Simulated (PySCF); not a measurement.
Input file:

```
{"job": {"kind": "sp", "xc": "CAM-B3LYP", "basis": "ma-def2-TZVP", "d3": "d3bj", "grid": 2}, "charge": 1, "multiplicity": 1}
P      0.003493     0.001126    -0.006841
H     -0.754108    -0.880388    -0.802954
H      0.341095    -0.632896     1.205166
H     -0.753706     1.158076     0.263342
H      1.180491     0.359852    -0.693076
```

Command:

```sh
OMP_NUM_THREADS=1 python redox_run.py task.json out
```

Geometry: PBE0-D3(BJ)/def2-SVP.

Level of theory: PySCF, DFT single point, gas phase, functional CAM-B3LYP.

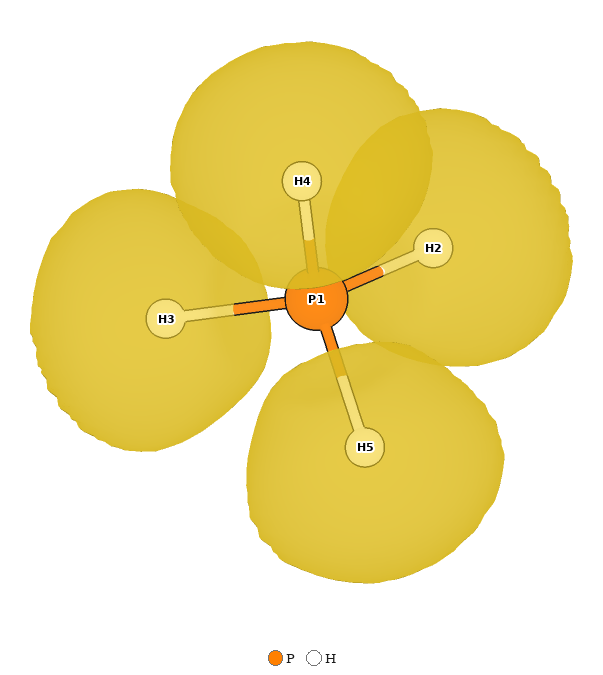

H$_{4}$P (charge +1). Isosurface of the electron localisation function at 0.8 (yellow), seen at a tilt. Only the valence region is drawn (cores and ρ < 0.01 e/Å³ removed).

### What do the ELF domains correspond to?

The surface consists of four regions around hydrogen nuclei.

Values along some short contacts:
P–H (1.41 Å): the ELF climbs to about 1 towards the hydrogen, as it does in any bond to H: an ordinary covalent bond to hydrogen.

Timing: the PySCF run behind this (5 atoms in its input) took 1.2 s on one thread of Arm Neoverse V1, with a peak memory of 0.44 GiB. The host was shared with other jobs, which can slow a run.
